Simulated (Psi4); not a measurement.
AlBH₂OF₂: geometry relaxation (part 1 of 2)

AlBH₂OF₂, computed with BLYP/cc-pVDZ, RKS (Psi4 1.11).

The geometry comes from this level: PBE0-D4/def2-TZVP.

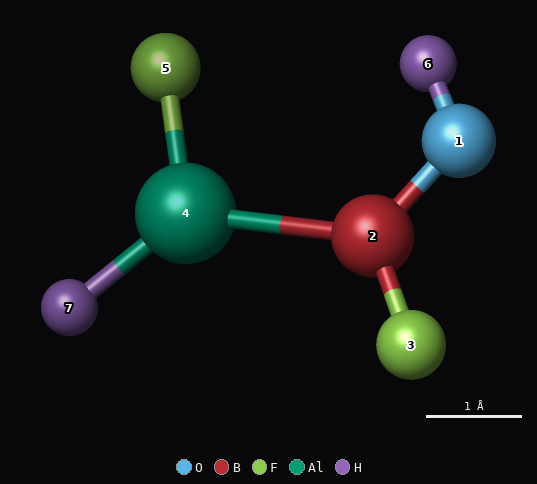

*The structure as given in the input (ball-and-stick view, seen at an oblique angle; atoms are numbered from 1 in the order of the input). Sticks mark near contacts.*

Input (albf2h2o_ase.py):
```python
import numpy as np
from ase.calculators.psi4 import Psi4
from ase.io import read
from ase.optimize import BFGS

a = read('albf2h2o.xyz')
calc = Psi4(atoms=a, method='blyp', basis='cc-pVDZ', memory='1600MB', num_threads=1, charge=0, multiplicity=1, label='psi4-calc')
a.calc = calc

opt = BFGS(a)
done = opt.run(fmax=0.05, steps=60)
print('converged:', done)
for s, p in zip(a.symbols, a.positions):
    print(f'{s:2s} {p[0]:12.6f} {p[1]:12.6f} {p[2]:12.6f}')
```

File albf2h2o.xyz:
```
7
AlBF2H2O
O      0.462300    -0.166500     1.769000
B      0.511800    -0.675600     0.519100
F      1.170800    -1.824800     0.394500
Al    -0.411500     0.301600    -1.162100
F     -1.152700     1.713100    -0.697800
H     -0.019900     0.662300     1.825000
H     -0.499600    -0.078200    -2.693300
```

Run on 1 thread of AMD EPYC (Zen 5), 32 GiB of memory available, shared host.

Launch command:
```bash
python albf2h2o_ase.py
```

What the program printed:
```
gradient() will perform analytic gradient computation.

   => Loading Basis Set <=

    Name: CC-PVDZ
    Role: ORBITAL
    Keyword: BASIS

         ---------------------------------------------------------
                                   SCF
                              RKS Reference
                        1 Threads,   1525 MiB Core
         ---------------------------------------------------------

  ==> Geometry <==

    Molecular point group: c1
    Full point group: C1

    Geometry (in Angstrom), charge = 0, multiplicity = 1:

       Center              X                  Y                   Z               Mass
    ------------   -----------------  -----------------  -----------------  -----------------
         O            0.446473276237    -0.127836205159     1.829288915432    15.994914619570
         B            0.493749423023    -0.639378761386     0.561943605415    11.009305360000
         F            1.165060601502    -1.811718803038     0.429468095503    18.998403162730
         AL          -0.425252608618     0.328157758534    -1.127750054636    26.981538530000
         F           -1.192820623859     1.788198049216    -0.650152259760    18.998403162730
         H           -0.049593843533     0.715804574903     1.859959014306     1.007825032230
         H           -0.521710046879    -0.044556344311    -2.678405135440     1.007825032230

  Running in c1 symmetry.

  Rotational constants: A =      0.23778  B =      0.07089  C =      0.05461 [cm^-1]
  Rotational constants: A =   7128.55825  B =   2125.09205  C =   1637.06797 [MHz]
  Nuclear repulsion =  187.252075140776356

  Charge       = 0
  Multiplicity = 1
  Electrons    = 46
  Nalpha       = 23
  Nbeta        = 23

  ==> Algorithm <==

  SCF Algorithm Type is DF.
  DIIS enabled.
  MOM disabled.
  Fractional occupation disabled.
  Guess Type is SAD.
  Energy threshold   = 1.00e-08
  Density threshold  = 1.00e-08
  Integral threshold = 1.00e-12

  ==> Primary Basis <==

  Basis Set: CC-PVDZ
    Blend: CC-PVDZ
    Number of shells: 38
    Number of basis functions: 84
    Number of Cartesian functions: 89
    Spherical Harmonics?: true
    Max angular momentum: 2

  ==> DFT Potential <==

   => LibXC <=

    Version 7.1.2

   => Composite Functional: BLYP <=

    BLYP GGA Exchange-Correlation Functional

    Deriv               =              1
    GGA                 =           TRUE
    Meta                =          FALSE

    Exchange Hybrid     =          FALSE
    MP2 Hybrid          =          FALSE

   => Exchange Functionals <=

    1.0000     XC_GGA_X_B88

   => Correlation Functionals <=

    1.0000     XC_GGA_C_LYP

   => LibXC Density Thresholds  <==

    XC_GGA_C_LYP:  1.00E-14
    XC_GGA_X_B88:  1.00E-15

   => Molecular Quadrature <=

    Radial Scheme          =       TREUTLER
    Pruning Scheme         =           NONE
    Nuclear Scheme         =       TREUTLER

    Blocking Scheme        =         OCTREE
    BS radius alpha        =              1
    Pruning alpha          =              1
    Radial Points          =             75
    Spherical Points       =            302
    Total Points           =         152271
    Total Blocks           =           1219
    Max Points             =            256
    Max Functions          =             84
    Weights Tolerance      =       1.00E-15

   => Loading Basis Set <=

    Name: (CC-PVDZ AUX)
    Role: JKFIT
    Keyword: DF_BASIS_SCF

  ==> Integral Setup <==

  DFHelper Memory: AOs need 0.025 GiB; user supplied 0.838 GiB.
  SCF_SUBTYPE=INCORE selected. In-core MEM_DF algorithm will be used.
  Using in-core AOs.

  ==> MemDFJK: Density-Fitted J/K Matrices <==

    J tasked:                   Yes
    K tasked:                    No
    wK tasked:                   No
    Memory [MiB]:               858
    Algorithm:                 Core
    Schwarz Cutoff:           1E-12
    Mask sparsity (%):       4.2800
    Fitting Condition:        1E-10

   => Auxiliary Basis Set <=

  Basis Set: (CC-PVDZ AUX)
    Blend: CC-PVDZ-JKFIT
    Number of shells: 150
    Number of basis functions: 438
    Number of Cartesian functions: 504
    Spherical Harmonics?: true
    Max angular momentum: 3

  Cached 100.0% of DFT collocation blocks in 0.279 [GiB].

  Minimum eigenvalue in the overlap matrix is 1.0904969076E-02.
  Reciprocal condition number of the overlap matrix is 2.5433272581E-03.
    Using symmetric orthogonalization.

  ==> Pre-Iterations <==

  SCF Guess: Superposition of Atomic Densities via on-the-fly atomic UHF (no occupation information).

   -------------------------
    Irrep   Nso     Nmo
   -------------------------
     A         84      84
   -------------------------
    Total      84      84
   -------------------------

  ==> Iterations <==

                           Total Energy        Delta E     RMS |[F,P]|

   @DF-RKS iter SAD:  -542.74347785512680   -5.42743e+02   0.00000e+00
   @DF-RKS iter   1:  -543.24693305108644   -5.03455e-01   1.01301e-02 DIIS/ADIIS
   @DF-RKS iter   2:  -541.77220737462630    1.47473e+00   2.42581e-02 DIIS/ADIIS
   @DF-RKS iter   3:  -543.48734629174112   -1.71514e+00   3.18576e-03 DIIS/ADIIS
   @DF-RKS iter   4:  -543.51252429791055   -2.51780e-02   2.11458e-03 DIIS/ADIIS
   @DF-RKS iter   5:  -543.52263476777694   -1.01105e-02   5.85938e-04 DIIS/ADIIS
   @DF-RKS iter   6:  -543.52358326259343   -9.48495e-04   1.66515e-04 DIIS/ADIIS
   @DF-RKS iter   7:  -543.52368443097498   -1.01168e-04   6.21478e-05 DIIS
   @DF-RKS iter   8:  -543.52369261724675   -8.18627e-06   2.03607e-05 DIIS
   @DF-RKS iter   9:  -543.52369393469098   -1.31744e-06   2.63076e-06 DIIS
   @DF-RKS iter  10:  -543.52369397294888   -3.82579e-08   3.92230e-07 DIIS
   @DF-RKS iter  11:  -543.52369397359337   -6.44491e-10   4.85501e-08 DIIS
   @DF-RKS iter  12:  -543.52369397360019   -6.82121e-12   8.62432e-09 DIIS
  Energy and wave function converged.

  ==> Post-Iterations <==

   Electrons on quadrature grid:
      Ntotal   =   45.9999922498 ; deviation = -7.750e-06

    Orbital Energies [Eh]
    ---------------------

    Doubly Occupied:

       1A    -55.486894     2A    -24.303900     3A    -24.264919
       4A    -18.829474     5A     -6.612985     6A     -3.961854
       7A     -2.577402     8A     -2.571638     9A     -2.567697
      10A     -1.089593    11A     -1.020890    12A     -0.946670
      13A     -0.520398    14A     -0.448637    15A     -0.406582
      16A     -0.386094    17A     -0.372843    18A     -0.350838
      19A     -0.328262    20A     -0.327313    21A     -0.309245
      22A     -0.308018    23A     -0.236234

    Virtual:

      24A     -0.099260    25A     -0.020192    26A      0.006933
      27A      0.007147    28A      0.023699    29A      0.102872
      30A      0.130285    31A      0.146679    32A      0.187633
      33A      0.213878    34A      0.249559    35A      0.270117
      36A      0.277916    37A      0.288413    38A      0.303001
      39A      0.311835    40A      0.346775    41A      0.420623
      42A      0.447097    43A      0.525171    44A      0.546100
      45A      0.570145    46A      0.719037    47A      0.772514
      48A      0.799388    49A      0.886599    50A      0.915872
      51A      0.917505    52A      0.999197    53A      1.105613
      54A      1.140670    55A      1.205299    56A      1.213620
      57A      1.245787    58A      1.273829    59A      1.284746
      60A      1.317828    61A      1.379154    62A      1.419433
      63A      1.487556    64A      1.574280    65A      1.778920
      66A      1.816010    67A      2.003627    68A      2.182644
      69A      2.212715    70A      2.700440    71A      2.800076
      72A      2.878457    73A      3.073232    74A      3.463962
      75A      3.488780    76A      3.505706    77A      3.506199
      78A      3.519923    79A      3.524685    80A      3.564986
      81A      3.597906    82A      3.628429    83A      3.781447
      84A      3.920504

    Final Occupation by Irrep:
              A
    DOCC [    23 ]
    NA   [    23 ]
    NB   [    23 ]

  @DF-RKS Final Energy:  -543.52369397360019

   => Energetics <=

    Nuclear Repulsion Energy =            187.2520751407763555
    One-Electron Energy =               -1127.0918687012331247
    Two-Electron Energy =                 449.3292513142156395
    DFT Exchange-Correlation Energy =     -53.0131517273590092
    Empirical Dispersion Energy =           0.0000000000000000
    VV10 Nonlocal Energy =                  0.0000000000000000
    Total Energy =                       -543.5236939736001887

Computation Completed

Properties will be evaluated at   0.000000,   0.000000,   0.000000 [a0]

Properties computed using the SCF density matrix

 Multipole Moments:

 ------------------------------------------------------------------------------------
     Multipole            Electronic (a.u.)      Nuclear  (a.u.)        Total (a.u.)
 ------------------------------------------------------------------------------------

 L = 1.  Multiply by 2.5417464519 to convert [e a0] to [Debye]
 Dipole X            :          0.4967791           -0.5837263           -0.0869472
 Dipole Y            :         -0.8053636            0.9562560            0.1508924
 Dipole Z            :          0.0627599           -0.0402983            0.0224616
 Magnitude           :                                                    0.1755928

 ------------------------------------------------------------------------------------

	total time  =          3 seconds =       0.05 minutes

         ------------------------------------------------------------
                                   SCF GRAD
         ------------------------------------------------------------

  ==> Geometry <==

    Molecular point group: c1
    Full point group: C1

    Geometry (in Angstrom), charge = 0, multiplicity = 1:
```

Time and hardware: the Psi4 run behind this (7 atoms in its input) took 29 s of wall time on one thread of AMD EPYC 9R45 (Zen 5). The machine was shared, so the time is rough.
